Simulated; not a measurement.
## A series of single points on Pb₂P

System: Pb₂P (3 atoms in the cell).
Method: Kohn-Sham DFT of a periodic cell, PBE, all-electron LAPW, scalar-relativistic, no spin polarisation.

The 7 runs differ only in the geometry, by an even scaling of the cell at fixed fractional positions. The structure was built on a prototype by a generator; it need not be a known phase.

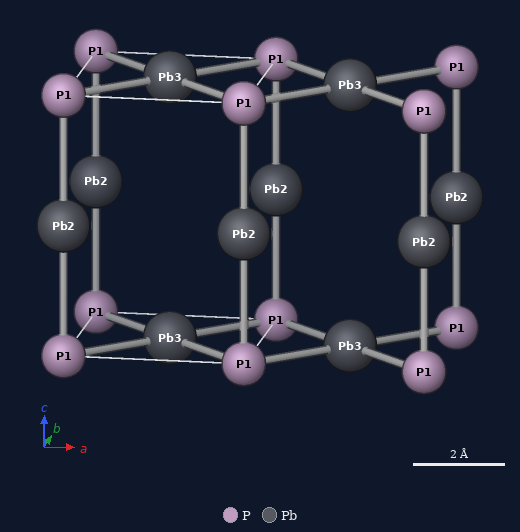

Figure 1. The structure of run 4 (ball-and-stick view of the cell of the calculation, repeated 2 × 1 × 1, seen slightly off an axis; atoms are numbered from 1 in the order of the input). An atom can appear more than once, as a periodic image.

## Input of run 4
```yaml
crystal:
  lattice:
    - [4.05276291, 0.0, 0.0]
    - [0.0, 4.05276291, 0.0]
    - [0.0, 0.0, 5.94492759]
  atoms:
    - { symbol: P, position: [0.0, 0.0, 0.0] }
    - { symbol: Pb, position: [0.0, 0.0, 0.5] }
    - { symbol: Pb, position: [0.5, 0.5, 0.0] }
kpoints:
  mp_grid: { grid: [7, 7, 5] }
scf:
  occupations: { method: fermi_dirac, width: 0.05 }
hamiltonian:
  xc: pbe
  pseudopotentials: { kind: all_electron, lapw: { basis_error: 0.001 } }
output:
  forces: true
  stress: true
  eigenvalues: true
```

Command:
```bash
dft run input.yaml --threads 2 --pin off --max-ram 6144MiB --backend cpu --events-out ev --progress --plain --runs-dir out
```

Lattice vectors (Å) and fractional positions of run 4:
```
   4.052763    0.000000    0.000000
   0.000000    4.052763    0.000000
   0.000000    0.000000    5.944928
P   0.000000  0.000000  0.000000
Pb  0.000000  0.000000  0.500000
Pb  0.500000  0.500000  0.000000
```

Run 2 differs from it as follows:
```diff
-    - [4.05276291, 0.0, 0.0]
-    - [0.0, 4.05276291, 0.0]
-    - [0.0, 0.0, 5.94492759]
+    - [3.9979891292, 0.0, 0.0]
+    - [0.0, 3.9979891292, 0.0]
+    - [0.0, 0.0, 5.8645808814]
```

## Results, with one run withheld

```csv
run,volume per atom (Å³),"free energy per atom, from the lowest run given (meV)",pressure (GPa)
1,30.595,3.36,1.29
2,31.246,?,?
3,31.897,0.00,−0.40
4,32.548,3.11,−1.11
5,33.199,8.96,−1.75
6,33.850,17.27,−2.33
7,34.501,27.81,−2.84
```

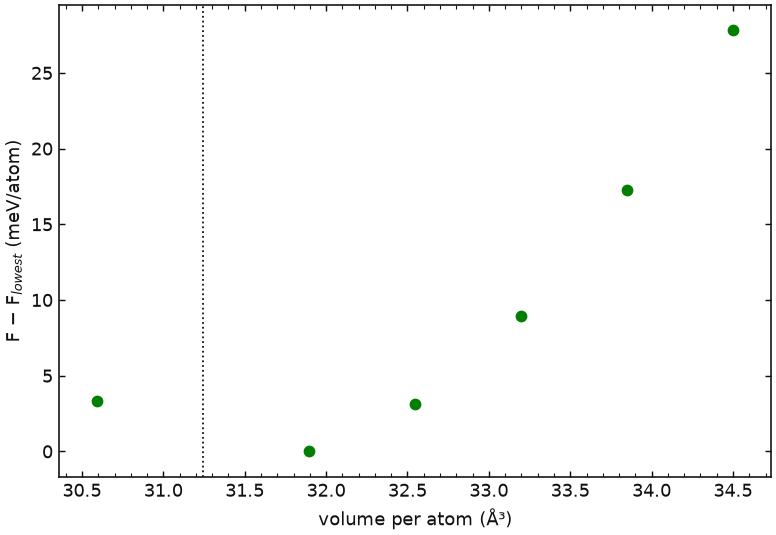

Figure 2. Free energy per atom of the runs given; the dotted line marks run 2.

What should run 2 give?

A cubic polynomial in V^(−2/3) (the Birch–Murnaghan form), fitted to the 6 runs given, misses them by at most 0.01 meV per atom. With x = V^(−2/3) − 0.09775 Å⁻², it reads F = 4.4033 − 4046 x + 8.4579e+05 x² + 1.3004e+06 x³ (meV per atom). At run 2 it gives −0.03 meV per atom, and the run itself gives −0.03. The slope of the fit gives a pressure −dF/dV of 0.40 GPa there, and the run prints 0.40 GPa. The fit has its minimum at 31.562 Å³ per atom, where V d²F/dV² gives 38.7 GPa. Cell shape and fractional positions are held, so this is the stiffness under even scaling; the relaxed bulk modulus wasn't computed.

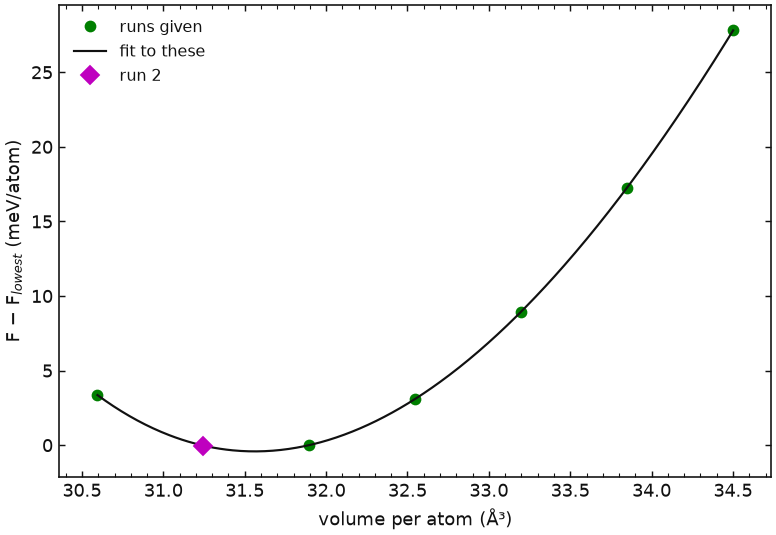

Figure 3. The fit and the withheld run.

## Output, shortened to warnings, some set-up lines, iterations and results (run 2)
```
Basis set: ecut = 189.4215266032661 eV, 545 PW (Γ), exchange–correlation at level 2
Symmetry: 16 space group operations
k-points: 30 of 245
Initial density: superposition of atomic densities (chi_scale 0.1, normalization cell, long waves kept (reshape's long-wave potential 0.02 eV rms))
[...]
SCF iter   1: F=—  HF=-1145442.027507 eV  |F-HF|=—  |Δ(HF+E_count)|=         —  Δρ=2.86e-2  dr2=2.92e0  ethr=3.44e-3  ⟨swp⟩=2.0  Hψ=9459  notcnv=0
SCF iter   2: F=—  HF=-1145441.361150 eV  |F-HF|=—  |Δ(HF+E_count)|=   6.66e-1  Δρ=1.05e-2  dr2=2.07e-1  ethr=2.44e-4  ⟨swp⟩=2.0  Hψ=7681  notcnv=0  defer=1
SCF iter   3: F=—  HF=-1145441.346386 eV  |F-HF|=—  |Δ(HF+E_count)|=         —  Δρ=2.88e-3  dr2=1.38e-2  ethr=2.44e-4  ⟨swp⟩=3.0  Hψ=4721  notcnv=0
SCF iter   4: F=—  HF=-1145441.335006 eV  |F-HF|=—  |Δ(HF+E_count)|=   1.14e-2  Δρ=6.99e-4  dr2=7.13e-4  ethr=1.62e-5  ⟨swp⟩=2.5  Hψ=4612  notcnv=0
SCF iter   5: F=—  HF=-1145441.332838 eV  |F-HF|=—  |Δ(HF+E_count)|=   2.17e-3  Δρ=2.95e-4  dr2=9.06e-5  ethr=8.39e-7  ⟨swp⟩=2.4  Hψ=4569  notcnv=0
SCF iter   6: F=—  HF=-1145441.332887 eV  |F-HF|=—  |Δ(HF+E_count)|=   4.93e-5  Δρ=6.16e-5  dr2=3.33e-6  ethr=1.07e-7  ⟨swp⟩=3.0  Hψ=4663  notcnv=0
SCF iter   7: F=—  HF=-1145441.332886 eV  |F-HF|=—  |Δ(HF+E_count)|=   6.57e-7  Δρ=1.56e-5  dr2=1.54e-7  ethr=3.91e-9  ⟨swp⟩=3.0  Hψ=4747  notcnv=0
SCF iter   8: F=-1145441.332887 eV  HF=-1145441.332887 eV  |F-HF|=7.17e-8  |Δ(HF+E_count)|=   2.41e-7  Δρ=2.90e-6  dr2=5.08e-9  ethr=1.82e-10  ⟨swp⟩=3.0  Hψ=4752  notcnv=0
SCF 1 converged in 8 iterations: F = -1145441.332887 eV  dr2 = 5.08e-9
SCF converged after 8 iterations
Free energy (F): -1145441.332887 eV
Harris-Foulkes:  -1145441.332887 eV  (|F-HF|=7.17e-8)
Internal energy: -1145441.318145 eV  (E = F + TS)
E sigma→0 (E₀):  -1145441.325516 eV
Entropy (-TS):   -0.014742 eV (-4.914 meV/atom)
Fermi energy:    10.990841 eV
--- Per-component energies (eV) ---
  E_band       = -5641.341782
  E_kinetic    = 1319282.381324
  E_xc         = -21790.948177
  E_electrostatic = -2442932.751292  (all electrons and nuclei)
  E_smearing   = -0.014742  (= −TS)
  E_closure    = 0.000000  (closes the sum)
  E_atoms      = -1145429.710967  (free atoms, spherical and without spin; not in F)
  Σ components = -1145441.332887   (vs F -1145441.332887, Δ=0.00e0)
  Basis errors (estimates in eV, not in F): energy 3.9e-4 per atom: plane waves 3.7e-4 (2.0e-4 summed), levels above the bands 1.2e-69, relativity 3.0e-8, radial functions 2.4e-5, core shells 1.6e-8; eigenvalues (radial functions only) 8.9e-6; not estimated: angular momenta, meshes, grids; target …
--- Forces (eV/Å), atoms counted from 1 ---
  atom   1  P      0.00000000     0.00000000     0.00000000
  atom   2  Pb    -0.00000000     0.00000000     0.00000000
  atom   3  Pb    -0.00000000    -0.00000000     0.00000000
  max |Σ_I F_I| component: 4.54e-30 eV/Å
--- Stress (GPa, compression-positive) ---
        0.359347       0.000000       0.000000
        0.000000       0.359347       0.000000
        0.000000       0.000000       0.484745
  P = ⅓ Tr σ = 0.4011 GPa (4.011 kbar)
```

Notes: Spin–orbit coupling is left out, which matters for Pb.

Run times: 7 timed runs behind this (PBE single point; inputs of 3 atoms) took 12 to 14 s of wall time each (median 12 s), on 2 threads of Arm Neoverse V1. The hosts were shared with other jobs. The program was a development build.
